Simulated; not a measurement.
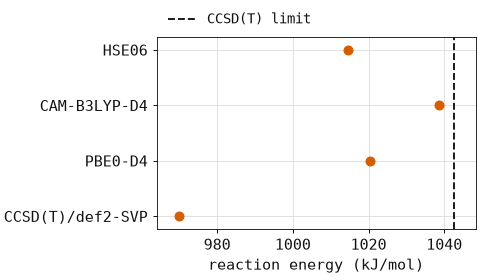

Electronic reaction energy of CH₃ClF₂Si (C[Si](F)(F)Cl) → F₂ (FF) + CH₃ClSi (C[Si]Cl) [singlet] (SMILES in brackets) at several levels (functionals in def2-TZVPP unless a basis is named), isolated molecules at PBE0-D4 triple-zeta geometries, minima by their frequencies, no zero-point or thermal terms. The line is frozen-core CCSD(T) at the basis limit (MP2 extrapolated from triple and quadruple zeta, plus CCSD(T) less MP2 in a smaller set). No dispersion term is added to HSE06. The distance of CCSD(T)/def2-SVP to the limit includes basis error. The limit lies 18.0 kJ/mol from CCSD(T)/def2-TZVPP, so the line itself is uncertain by a part of that.

> What range do the values span, the line included?

From 969.8 kJ/mol (CCSD(T)/def2-SVP) to 1042.5 kJ/mol (CCSD(T) limit).

> Which level comes closest to the line (CCSD(T) limit), and which misses most?

Closest CAM-B3LYP-D4 (1038.6 kJ/mol), against 1042.5 kJ/mol; farthest CCSD(T)/def2-SVP (969.8 kJ/mol).
